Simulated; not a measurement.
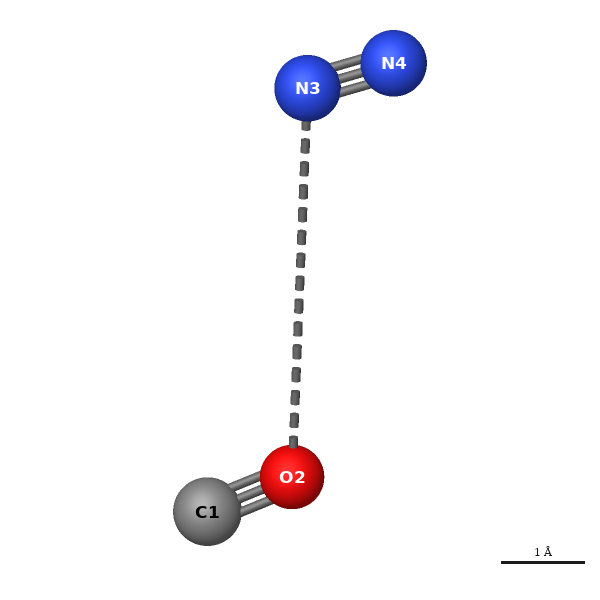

Two molecules or ions; the broken line marks their closest contact (measured against van der Waals radii). Geometry: a pair of rigid molecules at a changed separation. Program: an electronic-structure code.

**Which two species are they?**

CO and N2 (`N#N.[C-]#[O+]`).

**How long is the contact?**

O2···N3 is 5.01 Å.

Give the counterpoise-corrected interaction energy (kcal/mol, monomers kept as in the pair) with RHF-CCSD(T) (frozen core)/def2-TZVPPD; B3LYP-D4/def2-TZVPPD; PBE-D4/def2-TZVPPD.

```
                                level  interaction energy (kcal/mol)
RHF-CCSD(T) (frozen core)/def2-TZVPPD                           −0.1
                 B3LYP-D4/def2-TZVPPD                           −0.1
                   PBE-D4/def2-TZVPPD                           −0.1
```

Run times: 9 timed runs behind this (inputs of 2 to 4 atoms) took 0.4 to 6.5 s of wall time each (median 0.55 s), on 2 threads (processor not recorded). The program was a development build.
